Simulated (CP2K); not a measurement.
**CH4AlNS (SMILES C=[N][AlH][SH]) at PM6**

What is the vertical ionisation energy of CH4AlNS at PM6? 

The calculation is run with CP2K 2026.2.

1 further run of the same task is left out (it didn't finish).

## Step 1: The molecule

CH4AlNS has 8 atoms, charge 0, and is taken as a singlet. SMILES: `C=[N][AlH][SH]`. Geometry: a GFN2-xTB relaxation, a rough one for these elements and not checked as a minimum. This is one conformer, not always the lowest.

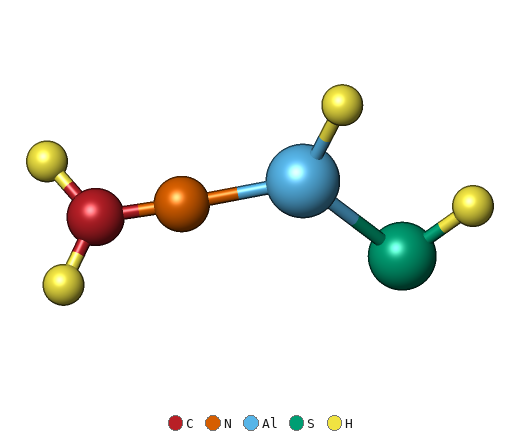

Viewed from a chosen angle; carbon red, nitrogen orange, aluminium blue, sulfur teal, hydrogen yellow.

## Step 2: Energy and gradient at PM6

molecule.inp

```
&GLOBAL
  PROJECT molecule
  RUN_TYPE ENERGY_FORCE
  PRINT_LEVEL MEDIUM
&END GLOBAL

&FORCE_EVAL
  METHOD QS
  &DFT
    &QS
      METHOD PM6
      EPS_DEFAULT 1.0E-10
      &SE
        &COULOMB
          CUTOFF [angstrom] 50
          RC_RANGE [angstrom] 0
        &END COULOMB
        &EXCHANGE
          CUTOFF [angstrom] 50
          RC_RANGE [angstrom] 0
        &END EXCHANGE
      &END SE
    &END QS
    &POISSON
      PERIODIC NONE
      POISSON_SOLVER ANALYTIC
    &END POISSON
    &SCF
      SCF_GUESS ATOMIC
      EPS_SCF 1.0E-06
      MAX_SCF 50
      &OT
        MINIMIZER DIIS
        PRECONDITIONER FULL_SINGLE_INVERSE
      &END OT
      &OUTER_SCF
        EPS_SCF 1.0E-06
        MAX_SCF 10
      &END OUTER_SCF
    &END SCF
    &PRINT
      &MOMENTS
        PERIODIC F
        REFERENCE COM
        MAX_MOMENT 1
      &END MOMENTS
      &MO_CUBES
        NLUMO 3
        NHOMO -1
        WRITE_CUBE F
      &END MO_CUBES
      &HIRSHFELD OFF
      &END HIRSHFELD
    &END PRINT
  &END DFT
  &SUBSYS
    &CELL
      ABC 14.8 17.9 14.1
      PERIODIC NONE
    &END CELL
    &COORD
      C     -0.634440     1.950350    -0.170760
      N     -0.113980     0.816980    -0.095100
      Al     0.553360    -0.816620    -0.072110
      S     -0.420770    -2.466120     0.988460
      H     -0.918580     2.404490    -1.125550
      H     -0.831810     2.562320     0.714990
      H      1.838200    -1.137560    -0.829150
      H      0.528030    -3.313850     0.589230
    &END COORD
    &TOPOLOGY
      &CENTER_COORDINATES
      &END CENTER_COORDINATES
    &END TOPOLOGY
  &END SUBSYS
  &PRINT
    &FORCES ON
    &END FORCES
  &END PRINT
&END FORCE_EVAL
```

Launch:

```sh
$ OMP_NUM_THREADS=1 cp2k.psmp -i molecule.inp > molecule.out 2>&1
```

What it wrote:

```text
CP2K| version string:                                       CP2K version 2026.2
[...]
 GLOBAL| Method name                                                        CP2K
[...]
 GLOBAL| Run type                                                   ENERGY_FORCE
[...]
                             - Atoms:                                          8
[...]
                             - Spherical basis functions:                     30
[...]
 Number of electrons:                                                         22
[...]
     1 OT DIIS     0.80E-01    0.0     0.27278984       -17.4858260073 -1.75E+01
[...]
     8 OT DIIS     0.80E-01    0.0     0.00000078       -21.3421164851 -2.95E-10
  *** SCF run converged in     8 steps ***
  Core-core repulsion energy [eV]:                           1019.25732906389351
  Core Hamiltonian energy [eV]:                              -918.63134652735368
  Two-electron integral energy [eV]:                        -1362.74901304960258
  Electronic energy [eV]:                                   -1600.00585305215509
  Total energy [eV]:                                         -580.74852398826147
  Atomic reference energy [eV]:                               582.62034976368898
  Heat of formation [kcal/mol]:                                43.16533124720713
[...]
 SE_DIPOLE| Moment [Debye]         -0.92994842      -1.44169953       1.15201564
 SE_DIPOLE| Derivative [a.u.]       0.00000000       0.00000000       0.00000000
 *** WARNING in qs_scf_post_se.F:140 :: Printing of MO cube files not ***
 *** implemented for Semi-Empirical method.                           ***
 ENERGY| Total FORCE_EVAL ( QS ) energy [hartree]            -21.342116485169992
 FORCES| Atomic forces [hartree/bohr]
 FORCES|   Atom     x               y               z               |f|
 FORCES|      1 -1.46294320E-03  2.01882839E-03 -6.88040066E-04   2.58636231E-03
 FORCES|      2  1.30706808E-02 -3.76608512E-02  4.17162156E-03   4.00822259E-02
 FORCES|      3 -2.50292566E-02  2.44095681E-02  6.56603503E-03   3.55725107E-02
 FORCES|      4 -6.73783533E-03  1.85985598E-02 -1.89344292E-03   1.98718389E-02
 FORCES|      5 -5.12102433E-03  2.91517955E-03 -1.43514482E-03   6.06488274E-03
 FORCES|      6  1.42525012E-03  5.87168579E-03  9.97241207E-04   6.12393027E-03
 FORCES|      7  1.57925808E-02 -8.13526343E-04 -6.26854622E-03   1.70106469E-02
 FORCES|      8  8.06254761E-03 -1.53394442E-02 -1.44972378E-03   1.73897936E-02
 FORCES| Sum     2.77555756E-16  2.63677968E-16 -5.55111512E-17
 FORCES| Total atomic force                                       3.86839446E-16
[...]
```

Run time: 1 s. Hardware: 1 thread of Arm Neoverse N1, shared host; peak memory 0.14 GiB.

## Step 3: The doublet cation

gas.inp

```
&FORCE_EVAL
 METHOD Quickstep
 &DFT
  CHARGE 1
  MULTIPLICITY 2
  UKS T
  &QS
   METHOD PM6
   EPS_DEFAULT 1.0E-10
   &SE
    &COULOMB
     CUTOFF [angstrom] 50
     RC_RANGE [angstrom] 0
    &END COULOMB
    &EXCHANGE
     CUTOFF [angstrom] 50
     RC_RANGE [angstrom] 0
    &END EXCHANGE
   &END SE
  &END QS
  &POISSON
   PERIODIC NONE
   POISSON_SOLVER ANALYTIC
  &END POISSON
  # self-consistent field
  &SCF
   SCF_GUESS ATOMIC
   EPS_SCF 1.0E-06
   MAX_SCF 100
   ADDED_MOS 8
   &DIAGONALIZATION
    ALGORITHM STANDARD
   &END DIAGONALIZATION
   &MIXING
    METHOD DIRECT_P_MIXING
    ALPHA 0.4
   &END MIXING
  &END SCF
  # extra output
  &PRINT
   &MOMENTS
    PERIODIC F
    REFERENCE COM
    MAX_MOMENT 1
   &END MOMENTS
   &MO ON
    ENERGIES T
    OCCUPATION_NUMBERS T
    NDIGITS 6
    &EACH
     QS_SCF 0
    &END EACH
    ADD_LAST NUMERIC
   &END MO
   &HIRSHFELD OFF
   &END HIRSHFELD
  &END PRINT
 &END DFT
 # atoms, cell and kinds
 &SUBSYS
  &CELL
   ABC 14.8 17.9 14.1
   PERIODIC NONE
  &END CELL
  &COORD
   C     -0.634440     1.950350    -0.170760
   N     -0.113980     0.816980    -0.095100
   Al     0.553360    -0.816620    -0.072110
   S     -0.420770    -2.466120     0.988460
   H     -0.918580     2.404490    -1.125550
   H     -0.831810     2.562320     0.714990
   H      1.838200    -1.137560    -0.829150
   H      0.528030    -3.313850     0.589230
  &END COORD
  &TOPOLOGY
   &CENTER_COORDINATES
   &END CENTER_COORDINATES
  &END TOPOLOGY
 &END SUBSYS
 # extra output
 &PRINT
  &FORCES ON
  &END FORCES
 &END PRINT
&END FORCE_EVAL
&GLOBAL
 PROJECT_NAME gas
 RUN_TYPE ENERGY_FORCE
 PRINT_LEVEL MEDIUM
&END GLOBAL
```

Launch:

```sh
$ OMP_NUM_THREADS=1 cp2k.psmp -i gas.inp > gas.out 2>&1
```

What it wrote:

```text
CP2K| version string:                                       CP2K version 2026.2
[...]
 GLOBAL| Method name                                                        CP2K
[...]
 GLOBAL| Run type                                                   ENERGY_FORCE
[...]
                             - Atoms:                                          8
[...]
                             - Spherical basis functions:                     30
[...]
 Number of electrons:                                                         11
[...]
     1 P_Mix/Diag. 0.40E+00    0.0     0.37506807       -16.3185233044 -1.63E+01
[...]
    27 DIIS/Diag.  0.32E-06    0.0     0.00000068       -21.0485561898 -4.54E-12
  *** SCF run converged in    27 steps ***
  Core-core repulsion energy [eV]:                           1019.25732906389351
  Core Hamiltonian energy [eV]:                              -885.00568932468195
  Two-electron integral energy [eV]:                        -1414.02396369160738
  Electronic energy [eV]:                                   -1592.01767117048576
  Total energy [eV]:                                         -572.76034210659213
  Atomic reference energy [eV]:                               582.62034976368898
  Heat of formation [kcal/mol]:                               227.37719621442434
[...]
 SE_DIPOLE| Moment [Debye]         -0.15690812      -7.53864137       2.38157994
 SE_DIPOLE| Derivative [a.u.]       0.00000000       0.00000000       0.00000000
 ENERGY| Total FORCE_EVAL ( QS ) energy [hartree]            -21.048556189788890
 FORCES| Atomic forces [hartree/bohr]
 FORCES|   Atom     x               y               z               |f|
 FORCES|      1  1.14640132E-02 -2.56129004E-02  1.96869779E-03   2.81304112E-02
 FORCES|      2 -2.21199177E-02  4.64381897E-02  3.37615619E-04   5.14384117E-02
 FORCES|      3 -1.17890751E-03 -6.96417738E-02  1.94646467E-02   7.23203910E-02
 FORCES|      4 -4.18287579E-03  3.84452691E-02 -6.99358131E-03   3.92994318E-02
 FORCES|      5 -4.66831700E-03  9.42001285E-03 -1.10115403E-02   1.52244490E-02
 FORCES|      6 -4.47494049E-03  1.10726056E-02  9.94847279E-03   1.55434809E-02
 FORCES|      7  1.43519526E-02  5.87194395E-03 -1.09939326E-02   1.90085460E-02
 FORCES|      8  1.08089927E-02 -1.59933470E-02 -2.72037864E-03   1.94941512E-02
 FORCES| Sum     2.91433544E-16  5.55111512E-17 -1.45716772E-16
 FORCES| Total atomic force                                       3.30527421E-16
[...]
```

It took 0.51 s on 1 thread of Arm Neoverse N1, shared host; peak memory 0.14 GiB.

## Step 4: Outcome

Level: PM6.

```
                                                  quantity           value
                             singlet CH4AlNS: total energy    -21.34212 Eh
                            singlet CH4AlNS: dipole moment          2.07 D
singlet CH4AlNS: heat of formation at this unrelaxed shape   43.2 kcal/mol
                 singlet CH4AlNS: largest force on an atom      2.061 eV/Å
                              doublet cation: total energy    -21.04856 Eh
        doublet cation: HOMO energy (highest over α and β)       -13.31 eV
         doublet cation: LUMO energy (lowest over α and β)        -7.37 eV
 doublet cation: heat of formation at this unrelaxed shape  227.4 kcal/mol
                  doublet cation: largest force on an atom      3.719 eV/Å
        vertical ionisation energy (to the doublet cation)        7.988 eV
```

**Reading.** Removing an electron at fixed nuclei costs 7.99 eV (771 kJ/mol). The largest force (singlet CH4AlNS) is 2.06 eV/Å: the shape isn't a stationary point for this species at this level.
